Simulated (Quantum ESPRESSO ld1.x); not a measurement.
**Atomic calculation for Bk³⁺**

The Bk³⁺ ion in the configuration [Rn] 5f8 (5f: 6.5 up, 1.5 down). Computed at this level: scalar-relativistic Kohn-Sham, LDA (Slater exchange, Perdew-Wang correlation), spin-polarised, spherical densities, point nucleus (Quantum ESPRESSO ld1.x 7.5).

**Summary**

- outcome: converged
- total energy: −32060.3153 hartree
- kinetic energy: 38713.1186 hartree
- electron–nucleus energy: −82010.8013 hartree
- Hartree energy: 11741.3123 hartree
- exchange–correlation energy: −503.944957 hartree
- radius at density 0.001 e/bohr³: 3.40 bohr
- SCF iterations: 36
- hardware: 1 CPU thread, shared host
- wall time: 1.1 s

**Input**
```
 &input
    atom='Bk',
    iswitch=1,
    rel=1,
    lsd=1,
    dft='PW',
    config='[Rn] 5f6.5 5f1.5',
    verbosity='high',
    prefix='ld1',
    max_out_wfc=37,
    file_charge='ld1.rho',
 /
```

Run as:
```bash
OMP_NUM_THREADS=1 ld1.x < ld1.in > ld1.out
```

**Log**
```
     Program LD1 v.7.5 starts

     --------------------------- All-electron run ----------------------------

     scalar relativistic calculation

     atomic number is 97.00
     dft =PW   lsd =1 sic =0 latt =0  beta=0.20 tr2=1.0E-14
     Exchange-correlation= PW
                           (   1   4   0   0   0   0   0)
     mesh =2149 r(mesh) = 100.41273 a.u. xmin = -8.00 dx = 0.00800
     1 Ry =  13.60569312 eV, c = 137.03599908

     n l     nl                  e(Ry)          e(Ha)          e(eV)
     1 0     1S 1( 1.00)   -9724.197673919   -4862.098836960-132304.4494187
     2 0     2S 1( 1.00)   -1857.715034791    -928.857517395 -25275.5006733
     2 1     2P 1( 3.00)   -1511.418604088    -755.709302044 -20563.8977076
     3 0     3S 1( 1.00)    -478.475667628    -239.237833814  -6509.9931006
     3 1     3P 1( 3.00)    -383.658754071    -191.829377036  -5219.9432718
     4 0     4S 1( 1.00)    -127.128784145     -63.564392072  -1729.6752242
     4 1     4P 1( 3.00)     -96.254215985     -48.127107993  -1309.6053245
     3 2     3D 1( 5.00)    -308.511518911    -154.255759455  -4197.5130512
     5 0     5S 1( 1.00)     -30.596969533     -15.298484766   -416.2929780
     5 1     5P 1( 3.00)     -20.789790832     -10.394895416   -282.8595141
     4 2     4D 1( 5.00)     -67.687072581     -33.843536291   -920.9295379
     6 0     6S 1( 1.00)      -6.165943907      -3.082971953    -83.8919406
     5 2     5D 1( 5.00)     -11.168856155      -5.584428078   -151.9600294
     4 3     4F 1( 7.00)     -38.233880537     -19.116940269   -520.1984455
     6 1     6P 1( 3.00)      -3.796423305      -1.898211652    -51.6529705
     5 3     5F 1( 6.50)      -2.440803281      -1.220401641    -33.2088204
     5 3     5F 2( 1.50)      -2.238345110      -1.119172555    -30.4542367
     1 0     1S 2( 1.00)   -9724.197818604   -4862.098909302-132304.4513872
     2 0     2S 2( 1.00)   -1857.712285020    -928.856142510 -25275.4632608
     2 1     2P 2( 3.00)   -1511.415989775    -755.707994888 -20563.8621381
     3 0     3S 2( 1.00)    -478.430029848    -239.215014924  -6509.3721669
     3 1     3P 2( 3.00)    -383.611093874    -191.805546937  -5219.2948218
     4 0     4S 2( 1.00)    -127.094919095     -63.547459547  -1729.2144667
     4 1     4P 2( 3.00)     -96.222811455     -48.111405728  -1309.1780441
     3 2     3D 2( 5.00)    -308.472763396    -154.236381698  -4196.9857556
     5 0     5S 2( 1.00)     -30.450148692     -15.225074346   -414.2953787
     5 1     5P 2( 3.00)     -20.607465861     -10.303732930   -280.3788565
     4 2     4D 2( 5.00)     -67.652482338     -33.826241169   -920.4589137
     6 0     6S 2( 1.00)      -5.978074905      -2.989037453    -81.3358526
     5 2     5D 2( 5.00)     -10.958785010      -5.479392505   -149.1018658
     4 3     4F 2( 7.00)     -38.185695045     -19.092847522   -519.5428485
     6 1     6P 2( 3.00)      -3.658786303      -1.829393152    -49.7803236

     final scf error:  3.4E-15 reached in  36 iterations

     Etot =  -64120.630661 Ry,  -32060.315331 Ha, -872405.623627 eV
     Total magnetization:    5.00 Bohr mag.

     Ekin =   77426.237229 Ry,   38713.118614 Ha, 1053437.623403 eV
     Encl = -164021.602630 Ry,  -82010.801315 Ha,-2231627.590924 eV
     Eh   =   23482.624654 Ry,   11741.312327 Ha,  319497.384761 eV
     Exc  =   -1007.889914 Ry,    -503.944957 Ha,  -13713.040866 eV

     normalization and overlap integrals

     s(1S/1S) =  1.000000  <r> =   0.0126  <r2> =    0.0002  r(max) =   0.0074
     s(1S/2S) = -0.062066
     s(1S/3S) = -0.027000
     s(1S/4S) = -0.013826
     s(1S/5S) = -0.007127
     s(1S/6S) = -0.003231
     s(2S/2S) =  1.000000  <r> =   0.0528  <r2> =    0.0033  r(max) =   0.0442
     s(2S/3S) = -0.017988
     s(2S/4S) = -0.008749
     s(2S/5S) = -0.004453
     s(2S/6S) = -0.002013
     s(2P/2P) =  1.000000  <r> =   0.0500  <r2> =    0.0031  r(max) =   0.0386
     s(2P/3P) = -0.013295
     s(2P/4P) = -0.006180
     s(2P/5P) = -0.003019
     s(2P/6P) = -0.001218
     s(3S/3S) =  1.000000  <r> =   0.1364  <r2> =    0.0213  r(max) =   0.1261
     s(3S/4S) = -0.006540
     s(3S/5S) = -0.003191
     s(3S/6S) = -0.001429
     s(3P/3P) =  1.000000  <r> =   0.1420  <r2> =    0.0234  r(max) =   0.1302
     s(3P/4P) = -0.005297
     s(3P/5P) = -0.002481
     s(3P/6P) = -0.000992
     s(4S/4S) =  1.000000  <r> =   0.2937  <r2> =    0.0973  r(max) =   0.2806
     s(4S/5S) = -0.002365
     s(4S/6S) = -0.001029
     s(4P/4P) =  1.000000  <r> =   0.3191  <r2> =    0.1155  r(max) =   0.3016
     s(4P/5P) = -0.001885
     s(4P/6P) = -0.000735
     s(3D/3D) =  1.000000  <r> =   0.1295  <r2> =    0.0196  r(max) =   0.1066
     s(3D/4D) = -0.003893
     s(3D/5D) = -0.001627
     s(5S/5S) =  1.000000  <r> =   0.6005  <r2> =    0.4031  r(max) =   0.5719
     s(5S/6S) = -0.000703
     s(5P/5P) =  1.000000  <r> =   0.6796  <r2> =    0.5184  r(max) =   0.6397
     s(5P/6P) = -0.000493
     s(4D/4D) =  1.000000  <r> =   0.3300  <r2> =    0.1252  r(max) =   0.3040
     s(4D/5D) = -0.001388
     s(6S/6S) =  1.000000  <r> =   1.3073  <r2> =    1.9072  r(max) =   1.2036
     s(5D/5D) =  1.000000  <r> =   0.7883  <r2> =    0.7054  r(max) =   0.7155
     s(4F/4F) =  1.000000  <r> =   0.3215  <r2> =    0.1204  r(max) =   0.2611
     s(4F/5F) = -0.000733
     s(6P/6P) =  1.000000  <r> =   1.6148  <r2> =    2.9229  r(max) =   1.4467
     s(5F/5F) =  1.000000  <r> =   1.1517  <r2> =    1.5984  r(max) =   0.8881
     s(5F/5F) =  1.000000  <r> =   1.1740  <r2> =    1.6752  r(max) =   0.8881
     s(5F/4F) = -0.000725
     s(1S/1S) =  1.000000  <r> =   0.0126  <r2> =    0.0002  r(max) =   0.0074
     s(1S/2S) = -0.062066
     s(1S/3S) = -0.027001
     s(1S/4S) = -0.013825
     s(1S/5S) = -0.007144
     s(1S/6S) = -0.003198
     s(2S/2S) =  1.000000  <r> =   0.0528  <r2> =    0.0033  r(max) =   0.0442
     s(2S/3S) = -0.017989
     s(2S/4S) = -0.008748
     s(2S/5S) = -0.004464
     s(2S/6S) = -0.001992
     s(2P/2P) =  1.000000  <r> =   0.0500  <r2> =    0.0031  r(max) =   0.0386
     s(2P/3P) = -0.013296
     s(2P/4P) = -0.006179
     s(2P/5P) = -0.003028
     s(2P/6P) = -0.001193
     s(3S/3S) =  1.000000  <r> =   0.1364  <r2> =    0.0213  r(max) =   0.1261
     s(3S/4S) = -0.006539
     s(3S/5S) = -0.003199
     s(3S/6S) = -0.001414
     s(3P/3P) =  1.000000  <r> =   0.1420  <r2> =    0.0234  r(max) =   0.1302
     s(3P/4P) = -0.005297
     s(3P/5P) = -0.002488
     s(3P/6P) = -0.000972
     s(4S/4S) =  1.000000  <r> =   0.2937  <r2> =    0.0973  r(max) =   0.2806
     s(4S/5S) = -0.002371
     s(4S/6S) = -0.001018
     s(4P/4P) =  1.000000  <r> =   0.3190  <r2> =    0.1155  r(max) =   0.3016
     s(4P/5P) = -0.001891
     s(4P/6P) = -0.000720
     s(3D/3D) =  1.000000  <r> =   0.1295  <r2> =    0.0196  r(max) =   0.1066
     s(3D/4D) = -0.003893
     s(3D/5D) = -0.001632
     s(5S/5S) =  1.000000  <r> =   0.5996  <r2> =    0.4018  r(max) =   0.5719
     s(5S/6S) = -0.000697
     s(5P/5P) =  1.000000  <r> =   0.6784  <r2> =    0.5166  r(max) =   0.6397
     s(5P/6P) = -0.000484
     s(4D/4D) =  1.000000  <r> =   0.3300  <r2> =    0.1251  r(max) =   0.3040
     s(4D/5D) = -0.001392
     s(6S/6S) =  1.000000  <r> =   1.3163  <r2> =    1.9347  r(max) =   1.2036
     s(5D/5D) =  1.000000  <r> =   0.7871  <r2> =    0.7036  r(max) =   0.7155
     s(4F/4F) =  1.000000  <r> =   0.3214  <r2> =    0.1203  r(max) =   0.2611
     s(6P/6P) =  1.000000  <r> =   1.6359  <r2> =    3.0017  r(max) =   1.4583

     ------------------------ End of All-electron run ------------------------
```

**Slater integrals of the outer shells (hartree)**

```tsv
integral	value
F0(5f,5f)	0.7905
F2(5f,5f)	0.3924
F4(5f,5f)	0.2559
F6(5f,5f)	0.1878
F0(5f,6p)	0.6289
F2(5f,6p)	0.2788
G2(5f,6p)	0.1822
G4(5f,6p)	0.1349
```

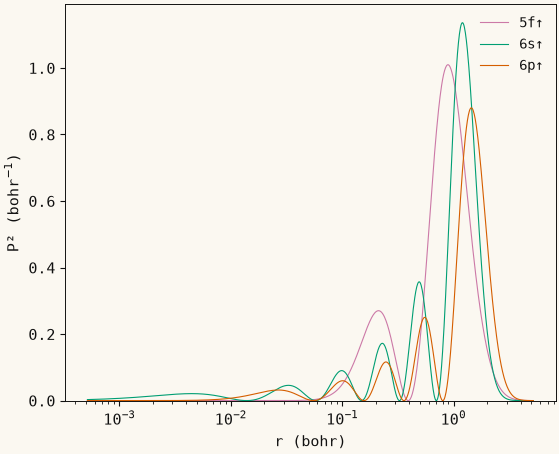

Figure 1. The radial probability densities P² of 5f up, 6s up and 6p up. 5f up: outer maximum at 0.888 bohr, ⟨r⟩ = 1.15 bohr, 1 node, eigenvalue −33.2 eV; 6s up: outer maximum at 1.20 bohr, ⟨r⟩ = 1.31 bohr, 5 nodes, eigenvalue −83.9 eV; 6p up: outer maximum at 1.45 bohr, ⟨r⟩ = 1.61 bohr, 4 nodes, eigenvalue −51.7 eV.

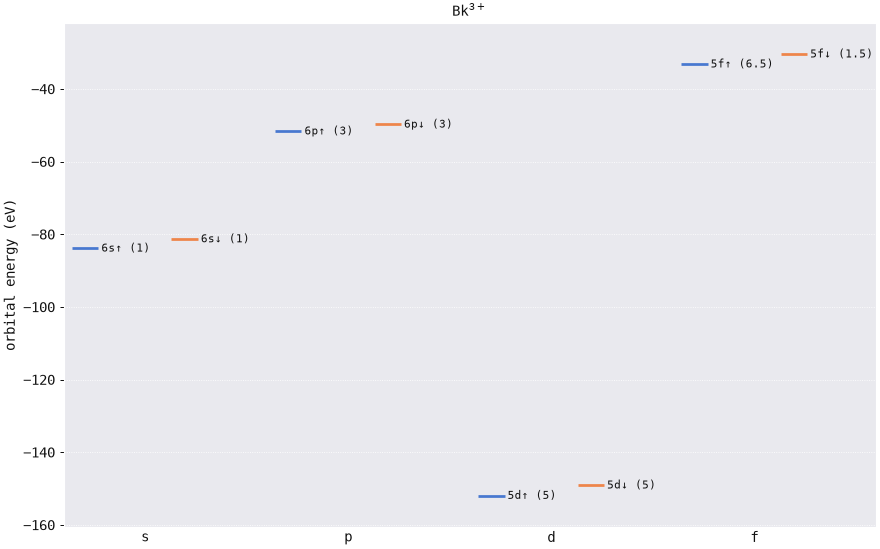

Figure 2. The outer levels are drawn (occupations in brackets, up spins at the left of each column and down spins at the right). The highest occupied level is 5f down at −30.5 eV. The highest 6 occupied levels, from the top down, are 5f down (−30.5 eV), 5f up (−33.2 eV), 6p down (−49.8 eV), 6p up (−51.7 eV), 6s down (−81.3 eV), 6s up (−83.9 eV). The largest exchange splitting (down less up) among the shells drawn in both spins is that of 5d, 2.86 eV.

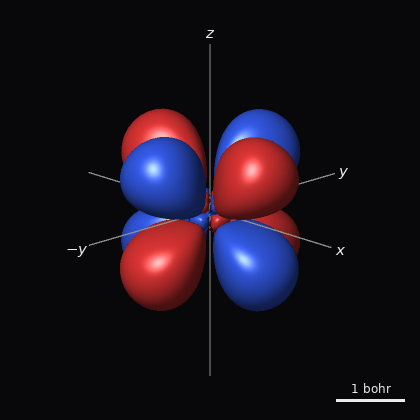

Figure 3. One occupied orbital of down spin is shown. The surface of constant |ψ| that holds about 80 % of the electron is drawn, red where ψ is positive and blue where it is negative. The radial function comes from the spherical calculation and is multiplied by a real spherical harmonic; the overall sign is chosen so that the largest lobe of P(r) is positive; at the scalar-relativistic level it is the large component. It is 5f(z(x²−y²)) of down spin. It has the plane xy and two diagonal planes as nodes and 1 radial node, at r = 0.392 bohr; the inner lobes are mostly hidden by the outer ones. The outermost maximum of P² lies at 0.888 bohr, ⟨r⟩ = 1.17 bohr, 90 % of the charge lies within 1.88 bohr, and the eigenvalue is −30.5 eV, with 1.5 electrons in the shell for this spin.

Hardware used: one thread of Intel Xeon at 2.6 GHz. The machine was shared with other jobs.
